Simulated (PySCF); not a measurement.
# Run report: C₂H₁₀NSi₂, geometry relaxation

System: C₂H₁₀NSi₂, multiplicity 2, SMILES C[C]([SiH3])N[SiH3].
Method: PBE0-D3(BJ)/def2-SVP geometry optimisation, gas phase (PySCF 2.14.0).

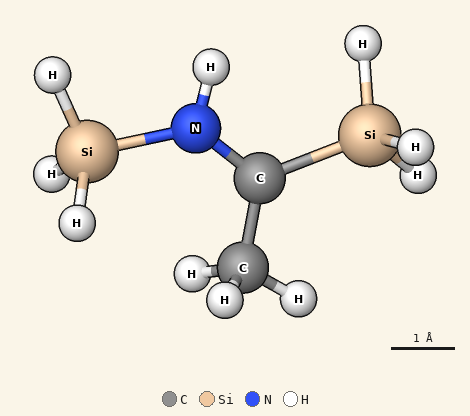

The starting structure (ball-and-stick view, seen at an oblique angle).

### The input
```
{"job": {"xc": "PBE0", "basis": "def2-SVP", "d3": "d3bj", "grid": 2, "kind": "geom", "shake": 0.01}, "charge": 0, "multiplicity": 2}
C     -0.465545     0.103794     0.050604
Si    -1.932869     1.225846    -0.304119
N      0.776074     0.541950    -0.224524
Si     2.332521    -0.294211    -0.038133
C     -0.649656    -1.297859     0.448622
H     -2.987495     0.958964     0.673826
H     -1.442807     2.616879    -0.202874
H     -2.510182     1.084974    -1.648787
H      0.838404     1.524281    -0.454853
H      3.267717     0.659390    -0.546206
H      2.588851    -0.627050     1.375851
H      2.275875    -1.537248    -0.805204
H     -0.007929    -1.521743     1.280058
H     -1.689099    -1.480284     0.770165
H     -0.404785    -1.983054    -0.359753
```

The first line tells a small driver script what to run in PySCF; the rest is the geometry in Å.

Run on 1 CPU thread, shared host.

Run as:
```bash
OMP_NUM_THREADS=1 python <driver script> task.json out
```

### Output
```
step   0  E = -715.23733695  max force = 0.047347
step   1  E = -715.24501513  max force = 0.002756
step   2  E = -715.24511513  max force = 0.001098
step   3  E = -715.24511755  max force = 0.000657
step   4  E = -715.24512700  max force = 0.000356
optimisation converged
```

### Trajectory as extended XYZ (Å, eV, eV/Å), 5 frames, from step=0 to step=4
```
15
Properties=species:S:1:pos:R:3:forces:R:3 step=0 energy=-19462.59927
C    -0.4656    0.1038    0.0506   -2.4347   0.6376  -0.0336
Si   -1.9329    1.2259   -0.3041    1.1233  -0.5990   0.2278
N     0.7761    0.5420   -0.2245    2.2333   0.3363  -0.3239
Si    2.3325   -0.2942   -0.0381   -1.7338   0.0286   0.3398
C    -0.6497   -1.2979    0.4486   -0.8262   0.1941  -0.0911
H    -2.9875    0.9590    0.6738   -0.5113  -0.0710   0.3980
H    -1.4428    2.6169   -0.2029    0.0819   0.4335   0.0529
H    -2.5102    1.0850   -1.6488   -0.3104  -0.0567  -0.5771
H     0.8384    1.5243   -0.4548    0.0760   0.1828  -0.0425
H     3.2677    0.6594   -0.5462    0.9697   0.7198  -0.4250
H     2.5888   -0.6270    1.3759    0.2592  -0.1108   0.3678
H     2.2759   -1.5373   -0.8052    0.1971  -0.5293  -0.3143
H    -0.0079   -1.5217    1.2801    0.6666  -0.4822   0.9285
H    -1.6891   -1.4803    0.7702    0.1511  -0.1168  -0.0729
H    -0.4048   -1.9830   -0.3598    0.0582  -0.5669  -0.4344
15
Properties=species:S:1:pos:R:3:forces:R:3 step=1 energy=-19462.80821
C    -0.4506    0.1367    0.0364    0.0360   0.1208  -0.0194
Si   -1.8925    1.2415   -0.3034   -0.0889   0.0871  -0.0217
N     0.8400    0.5817   -0.2336   -0.1069   0.0328  -0.0309
Si    2.3546   -0.2719   -0.0541    0.1051  -0.1191   0.0669
C    -0.6008   -1.2843    0.4508    0.0683  -0.1417   0.0058
H    -2.9927    0.9902    0.6832    0.0454  -0.0216  -0.0159
H    -1.4360    2.6705   -0.1937    0.0056  -0.0614  -0.0133
H    -2.5057    1.0931   -1.6730    0.0326  -0.0025   0.0382
H     0.9080    1.5638   -0.4790    0.0234   0.0089  -0.0068
H     3.3874    0.6583   -0.5769    0.0635   0.1038  -0.0367
H     2.6879   -0.6094    1.3682   -0.0304  -0.0119  -0.0274
H     2.3894   -1.5412   -0.8424   -0.0571   0.0032   0.0243
H     0.0652   -1.5375    1.2992   -0.0092   0.0032  -0.0041
H    -1.6275   -1.4990    0.7752   -0.0479  -0.0390   0.0072
H    -0.3569   -1.9958   -0.3653   -0.0396   0.0373   0.0336
15
Properties=species:S:1:pos:R:3:forces:R:3 step=2 energy=-19462.81093
C    -0.4479    0.1432    0.0347    0.0072   0.0411   0.0078
Si   -1.8947    1.2429   -0.3035   -0.0223   0.0144  -0.0054
N     0.8414    0.5905   -0.2378   -0.0264  -0.0234  -0.0081
Si    2.3528   -0.2736   -0.0509    0.0564  -0.0034  -0.0021
C    -0.5948   -1.2825    0.4495    0.0181  -0.0317   0.0034
H    -2.9859    0.9816    0.6870    0.0060  -0.0100   0.0017
H    -1.4392    2.6689   -0.1971    0.0063  -0.0028  -0.0053
H    -2.5065    1.0890   -1.6701    0.0041  -0.0008   0.0007
H     0.9144    1.5720   -0.4851   -0.0071  -0.0063   0.0038
H     3.3953    0.6555   -0.5742   -0.0040   0.0127   0.0038
H     2.6725   -0.6152    1.3717   -0.0038  -0.0051  -0.0032
H     2.3641   -1.5448   -0.8351   -0.0150  -0.0017   0.0090
H     0.0743   -1.5364    1.2949   -0.0054   0.0047  -0.0039
H    -1.6210   -1.5039    0.7763   -0.0003   0.0049  -0.0023
H    -0.3549   -1.9905   -0.3687   -0.0138   0.0074  -0.0001
15
Properties=species:S:1:pos:R:3:forces:R:3 step=3 energy=-19462.81099
C    -0.4498    0.1405    0.0365    0.0285  -0.0338   0.0248
Si   -1.8932    1.2447   -0.3039    0.0079  -0.0113  -0.0009
N     0.8417    0.5814   -0.2355   -0.0099   0.0223  -0.0172
Si    2.3628   -0.2695   -0.0513   -0.0223   0.0073  -0.0058
C    -0.6039   -1.2860    0.4503   -0.0060   0.0098   0.0004
H    -2.9832    0.9834    0.6873   -0.0045  -0.0014   0.0033
H    -1.4315    2.6681   -0.1993    0.0021   0.0103  -0.0014
H    -2.5034    1.0905   -1.6705   -0.0048   0.0008  -0.0068
H     0.9119    1.5627   -0.4840    0.0102   0.0084   0.0001
H     3.3946    0.6715   -0.5782   -0.0202  -0.0120   0.0104
H     2.6872   -0.6092    1.3702    0.0047  -0.0022   0.0051
H     2.3755   -1.5419   -0.8329    0.0030  -0.0060   0.0005
H     0.0643   -1.5449    1.2946    0.0032   0.0039  -0.0044
H    -1.6315   -1.5013    0.7779    0.0063   0.0069   0.0007
H    -0.3718   -1.9934   -0.3696    0.0018  -0.0030  -0.0088
15
Properties=species:S:1:pos:R:3:forces:R:3 step=4 energy=-19462.81125
C    -0.4482    0.1429    0.0355    0.0099  -0.0084   0.0183
Si   -1.8942    1.2441   -0.3034    0.0068  -0.0055  -0.0024
N     0.8422    0.5856   -0.2374   -0.0025   0.0071  -0.0134
Si    2.3588   -0.2719   -0.0501   -0.0063   0.0075  -0.0043
C    -0.5992   -1.2836    0.4490   -0.0060   0.0010  -0.0036
H    -2.9829    0.9802    0.6888   -0.0022  -0.0009   0.0014
H    -1.4356    2.6688   -0.1993    0.0003   0.0048  -0.0014
H    -2.5057    1.0889   -1.6697   -0.0031   0.0007  -0.0034
H     0.9143    1.5668   -0.4861    0.0027   0.0015   0.0027
H     3.3947    0.6644   -0.5754   -0.0086  -0.0061   0.0059
H     2.6797   -0.6122    1.3722    0.0033  -0.0011   0.0027
H     2.3678   -1.5450   -0.8308    0.0020  -0.0028   0.0010
H     0.0706   -1.5412    1.2924    0.0024   0.0006  -0.0024
H    -1.6259   -1.5005    0.7776    0.0021   0.0031   0.0030
H    -0.3665   -1.9904   -0.3716   -0.0008  -0.0016  -0.0041
```

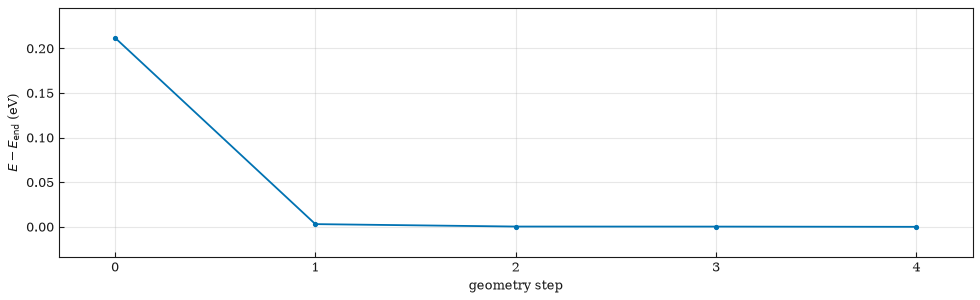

Progress of the relaxation, step by step (steps are counted from 0).

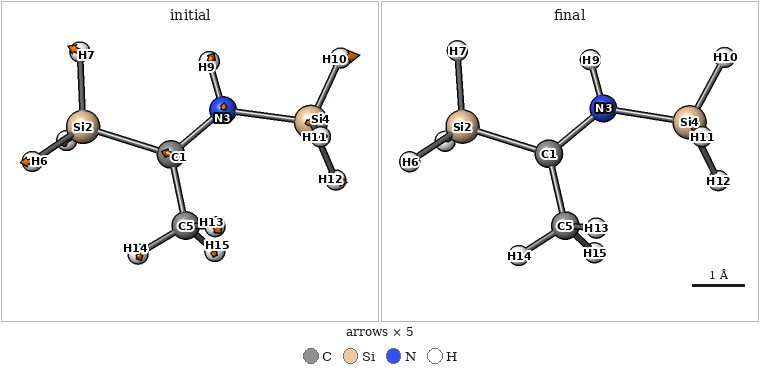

Before (left) and after (right) the relaxation, at one scale (ball-and-stick view, seen at a tilt). The orange arrows give the displacements, magnified 5 times. The atom that moves furthest after the best rigid fit is H10 (0.081 Å). By element the largest moves are H 0.081 Å, C 0.044 Å, N 0.032 Å, Si 0.027 Å. Among the contacts that change: Si4–H10 1.429 → 1.492 Å, C1–N3 1.345 → 1.391 Å, Si2–H8 1.470 → 1.505 Å, Si2–H6 1.463 → 1.496 Å. Among the angles that change: H10–Si4–H12 114.0° → 110.3°, N3–Si4–H12 108.1° → 111.5°, H10–Si4–H11 112.2° → 109.2°. Over 4 geometry steps the energy falls by 0.212 eV. The largest force component goes from 2.4 to 0.018 eV/Å. (Atoms are counted from 1 in the order of the input.)

### Summary

```tsv
quantity	value
outcome	converged
total energy	−715.245127 hartree
⟨S²⟩	0.754
dipole moment	0.93 D
point group	C1
wall time	70 s
peak memory	0.73 GiB
```

Hardware: one thread of Arm Neoverse V1. The machine was shared with other jobs.
